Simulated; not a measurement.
## KRuO3 (cubic perovskite) (Pm-3m): Hubbard U and Hund's J by constrained RPA

How strongly is the local Coulomb interaction screened in KRuO3 (cubic perovskite) (Pm-3m)?

Main program and level: unnamed code; non-magnetic LDA, then constrained RPA, plane waves, PAW.

The structure was built from a prototype and need not be the compound's stable phase.

### Step 1. Set-up

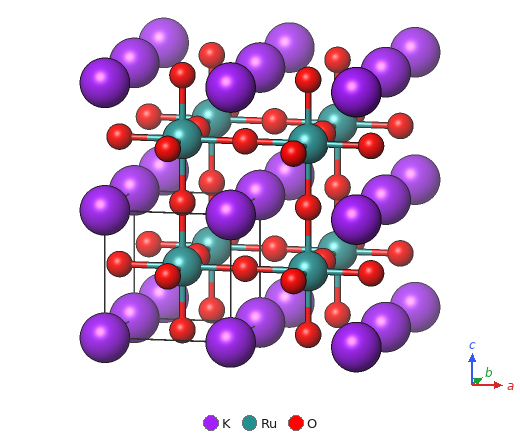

The starting structure, seen slightly off an axis (potassium purple, ruthenium teal, oxygen red). 2×2×2 cells are drawn. Some periodic images of atoms are drawn too.

The structure was relaxed with LDA. The structure type comes from a generator and need not be one that this composition takes. The structure was generated from a model, not taken from a measurement. The runs that relaxed it are not among those shown. The program's search for lower electronic states was switched off, so nothing shows that the state found is the lowest. The default PAW set here is soft_2. Its files were made with PBE.

### Step 2. LDA bands and orbital weights

This step: DFT, LDA, plane waves, PAW.

The input, input.yaml:

```yaml
crystal:
  lattice:
    - [0.0, -3.81486053, 0.0]
    - [0.0, 0.0, 3.81486053]
    - [-3.81486053, 0.0, 0.0]
  atoms:
    - { symbol: K, position: [0.0, 0.0, 0.0] }
    - { symbol: Ru, position: [0.5, 0.5, 0.5] }
    - { symbol: O, position: [0.5, 0.5, 0.0] }
    - { symbol: O, position: [0.5, 0.0, 0.5] }
    - { symbol: O, position: [0.0, 0.5, 0.5] }
kpoints:
  mp_grid: { grid: [8, 8, 8] }
  band_path:
    path:
      - [[0.0, 0.0, 0.0], [0.0, 0.5, 0.0], [0.5, 0.5, 0.0], [0.0, 0.0, 0.0], [0.5, 0.5, 0.5], [0.0, 0.5, 0.0]]
      - [[0.5, 0.5, 0.5], [0.5, 0.5, 0.0]]
    npoints: 10
hamiltonian:
  xc: lda
scf:
  occupations: { method: gaussian, width: 0.08 }
  n_extra_bands: 19
  max_iter: 150
  lower_state_search: "off"
output:
  eigenvalues: true
  forces: true
  stress: true
  fatbands: true
  write_density: true
  write_potential: true
  elf: true
  volumetric_format: npy
```

Run with:

```sh
dft run input.yaml --threads 4 --pin off --max-ram 9216MiB --backend cpu --events-out ev --progress --plain --runs-dir out
```

Numbers of over 12 decimals in the logs are rounded to 6 here.

The program printed:

```text
scf.n_extra_bands = 19 over 22 filled bands (N_el = 43.0): the run solves 41 bands
Engine: dft, aarch64-unknown-linux-gnu
Pseudopotentials: kind: paw
Pseudopotential: K, paw, valence charge 9, recommended cutoff 420 eV (normal), K.paw
Pseudopotential: Ru, paw, valence charge 16, recommended cutoff 420 eV (normal), Ru.paw
Pseudopotential: O, paw, valence charge 6, recommended cutoff 420 eV (normal), O.paw
Functional definition: SPW92
  exchange = slater_x
  correlation = pw_c
Crystal: 5 atoms, lattice volume = 55.518 Å³
Basis set: ecut = 420 eV, 1045 PW (Γ)
Bands: 41, of which v1, the nominal top of the filled ones, is band 22 counted from 1 (21 counted from 0)
Symmetry: 48 space group operations
Space group: Pm-3m (ITA 221), of the structure as read, at distance tolerance 3.8e-5 Å
k-points: 35 of 512
Non-local potential: K, projectors of the file, l = 0: 3, l = 1: 2, l = 2: 2
Non-local potential: Ru, projectors of the file, l = 0: 3, l = 1: 2, l = 2: 2, l = 3: 1
Non-local potential: O, projectors of the file, l = 0: 2, l = 1: 2, l = 2: 1
PAW form: soft (Blöchl's): semilocal exchange-correlation on the pseudo side does not see the compensation charge
PAW frozen core: K, regenerated for the run's functional, and the local potential with it (the file was generated under x = pbe(κ = 0.804, μ = 0.219515), c = pbe(β = 0.066725))
PAW frozen core: Ru, regenerated for the run's functional, and the local potential with it (the file was generated under x = pbe(κ = 0.804, μ = 0.219515), c = pbe(β = 0.066725))
PAW frozen core: O, regenerated for the run's functional, and the local potential with it (the file was generated under x = pbe(κ = 0.804, μ = 0.219515), c = pbe(β = 0.066725))
PAW one-centre angular grid: K, 110 points (default); XC on 64 Gauss nodes
PAW one-centre angular grid: Ru, 590 points (default); XC on 64 Gauss nodes
PAW one-centre angular grid: O, 110 points (default); XC on 64 Gauss nodes
Initial density: superposition of atomic densities (neutral atoms: chi_scale 0, normalization atom), corrected by the library's trained network
Initial wavefunctions: pseudopotential atomic-orbital guess
Functional: x = slater, c = lda
SCF iter   1: F=—  HF=-8919.290615 eV  |F-HF|=—  |Δ(HF+E_count)|=         —  Δρ=1.29e-2  dr2=6.14e-2  ethr=1.77e-3  ⟨swp⟩=5.3  Hψ=6411  notcnv=0  defer=277
preconditioner: auto → LDOS  [metal: Δε(μ)=0.011 eV  Ē_g=21.454 eV  σ=0.080 eV  W_gap=0.08  n_scr=18 (ndim 8)  ℏωp=29.5 eV  f_vac=0.013  D(μ)=7.41/eV (n_scr^D=92)  β→1.0]
SCF iter   2: F=—  HF=-8919.270372 eV  |F-HF|=—  |Δ(HF+E_count)|=   2.02e-2  Δρ=4.66e-3  dr2=8.35e-3  ethr=1.43e-4  ⟨swp⟩=2.2  Hψ=2744  notcnv=0  defer=382
SCF iter   3: F=—  HF=-8919.268607 eV  |F-HF|=—  |Δ(HF+E_count)|=   1.77e-3  Δρ=2.35e-3  dr2=2.69e-3  ethr=1.94e-5  ⟨swp⟩=2.0  Hψ=1946  notcnv=0  defer=382
SCF iter   4: F=—  HF=-8919.268152 eV  |F-HF|=—  |Δ(HF+E_count)|=   4.55e-4  Δρ=1.32e-3  dr2=9.77e-4  ethr=6.25e-6  ⟨swp⟩=2.0  Hψ=1296  notcnv=0  defer=382
SCF iter   5: F=—  HF=-8919.268060 eV  |F-HF|=—  |Δ(HF+E_count)|=   9.21e-5  Δρ=8.02e-4  dr2=4.74e-4  ethr=2.27e-6  ⟨swp⟩=1.0  Hψ=1051  notcnv=0  defer=382
SCF iter   6: F=—  HF=-8919.267996 eV  |F-HF|=—  |Δ(HF+E_count)|=   6.41e-5  Δρ=3.96e-4  dr2=7.35e-5  ethr=1.10e-6  ⟨swp⟩=1.4  Hψ=1161  notcnv=0  defer=382
SCF iter   7: F=—  HF=-8919.267981 eV  |F-HF|=—  |Δ(HF+E_count)|=   1.41e-5  Δρ=5.39e-5  dr2=9.40e-7  ethr=1.71e-7  ⟨swp⟩=2.5  Hψ=1545  notcnv=0  defer=382
SCF iter   8: F=-8919.267981 eV  HF=-8919.267981 eV  |F-HF|=2.71e-8  |Δ(HF+E_count)|=   3.03e-8  Δρ=9.00e-6  dr2=3.43e-8  ethr=2.33e-10  ⟨swp⟩=13.5  Hψ=10556  notcnv=0
SCF 1 converged in 8 iterations: F = -8919.267981 eV  dr2 = 3.43e-8
  greatest PAW one-centre occupation: 0.998 electrons in one spin orbital (limit 2), on the Ru atom at site 1 (counted from 0), in its partial waves of l = 0
NSCF: frozen V_eff on 62 k-points
SCF converged after 8 iterations
Free energy (F): -8919.267981 eV
Harris-Foulkes:  -8919.267981 eV  (|F-HF|=2.71e-8)
Internal energy: -8919.244107 eV  (E = F + TS)
E sigma→0 (E₀):  -8919.256044 eV
Entropy (-TS):   -0.023875 eV (-4.775 meV/atom)
Fermi energy:    11.323589 eV
--- Per-component energies (eV) ---
  E_band       = -262.441387
  E_kinetic    = 1288.246057
  E_local      = -3263.033192  (includes V_loc(G=0)·N_el)
  E_nonlocal   = 511.719814
  E_hartree    = 1121.771521
  E_xc         = -538.941088
  E_vxc        = -680.726495  (∫ρ·V_xc dr)
  E_paw        = -4523.371545  (= ΣΔE_a)
  E_vpaw       = -362.191175  (= ΣTr[D̂ρ^β])
  E_aug_tail   = 0.007130  (compensation charges beyond the density's cutoff)
  E_ewald      = -3516.762753
  E_core_change = 1.119949  (= ΣΔE_core)
  E_smearing   = -0.023875  (= −TS)
  E_closure    = -0.000000  (closes the sum)
  Σ components = -8919.267981   (vs F -8919.267981, Δ=0.00e0)
--- Forces (eV/Å), atoms counted from 1 ---
  atom   1  K     -0.00000000    -0.00000000     0.00000000
  atom   2  Ru     0.00000000    -0.00000000    -0.00000000
  atom   3  O     -0.00000000     0.00000000    -0.00000000
  atom   4  O     -0.00000000    -0.00000000     0.00000000
  atom   5  O     -0.00000000     0.00000000     0.00000000
  max |Σ_I F_I| component: 4.34e-29 eV/Å
--- Stress (GPa, compression-positive) ---
        0.137364      -0.000000       0.000000
        0.000000       0.137364      -0.000000
        0.000000      -0.000000       0.137364
  P = ⅓ Tr σ = 0.1374 GPa (1.374 kbar)
--- Band table (eV; the first three rows and the last of 35) ---
  k-point 0: bands = [... 18 lower, 8.5198, 8.5198, 8.9751, 8.9751, 8.9751, 11.3774, 11.3774, 17.6153, ... 15 higher]
  k-point 1: bands = [... 18 lower, 8.4302, 8.7653, 8.7653, 9.5359, 9.5359, 11.3794, 12.3447, 17.9326, ... 15 higher]
  k-point 2: bands = [... 18 lower, 8.2141, 8.7147, 8.7147, 10.5345, 10.5345, 11.3838, 13.7664, 18.6297, ... 15 higher]
  k-point 34: bands = [... 18 lower, 9.7650, 9.7650, 12.3080, 12.3080, 12.3080, 17.8187, 17.8187, 19.0944, ... 15 higher]
```

Elapsed: 2.5 s, on 4 threads of Arm Neoverse V2, shared host; peak memory 0.38 GiB.

This step gave:

- pressure: 0.1374 GPa

The electronic bands at the labelled points (eV, zero at the Fermi level):

```csv
point,band 18,band 19,band 20,band 21,band 22,band 23,band 24,band 25
Γ,-2.80,-2.80,-2.80,-2.35,-2.35,-2.35,0.05,0.05
X,-3.38,-3.11,-2.70,-2.70,0.07,0.31,0.31,3.75
M,-3.13,-3.13,-1.61,0.24,0.24,0.73,1.83,6.49
Γ,-2.80,-2.80,-2.80,-2.35,-2.35,-2.35,0.05,0.05
R,-1.56,-1.56,-1.56,0.98,0.98,0.98,6.50,6.50
X,-3.38,-3.11,-2.70,-2.70,0.07,0.31,0.31,3.75
jump to R,-1.56,-1.56,-1.56,0.98,0.98,0.98,6.50,6.50
M,-3.13,-3.13,-1.61,0.24,0.24,0.73,1.83,6.49
```

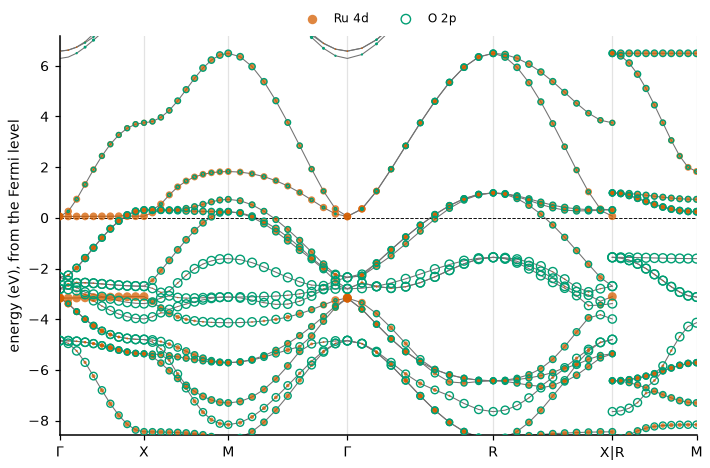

Electronic bands along the path; dots are coloured as in the legend, and their area grows with the weight.

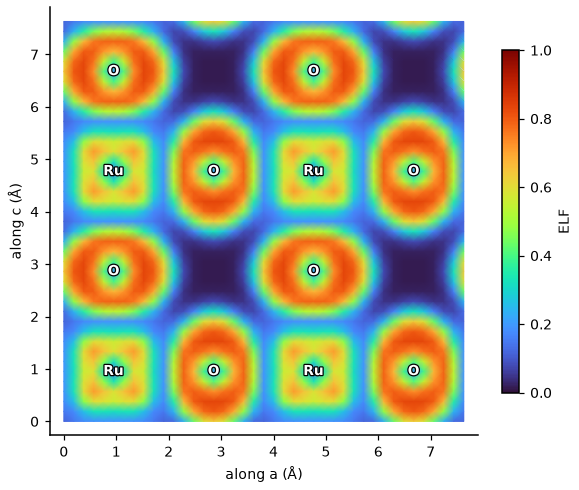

ELF in the ac plane at fractional y = 0.500, with atoms of Ru and O within 0.2 Å of it. It is the smooth field of the valence electrons, not physical close to the nuclei. The map starts off the cell's origin, so that atoms lie inside it.

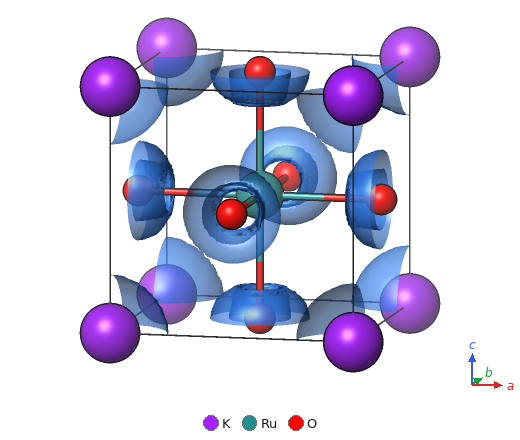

Surface of ELF = 0.8.

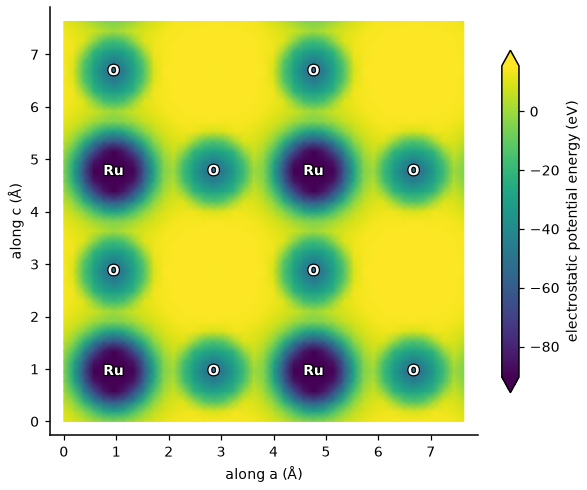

Electrostatic potential energy in the ac plane at fractional y = 0.500, with atoms of Ru and O within 0.2 Å of it. With pseudopotentials it is smooth inside the atoms' cores, unlike the true potential. The map starts off the cell's origin, so that atoms lie inside it.

[end of part 1 of 2]

[Paths, hosts, dates, memory and timing lines, banners, echoed tables and standing remarks are left out of the program output.]

[Logs are printed without paths, hosts, clocks, repeated set-up lines and the standing remarks that a program may print on its own settings, such as how far it seeks lower states.]

[Runs of the session that timed out or met a known fault of the program may be left out.]

[Hosts, paths, dates, database ids (printed as entryN), source tags and the programs' standing remarks are cut or masked in the printed files.]
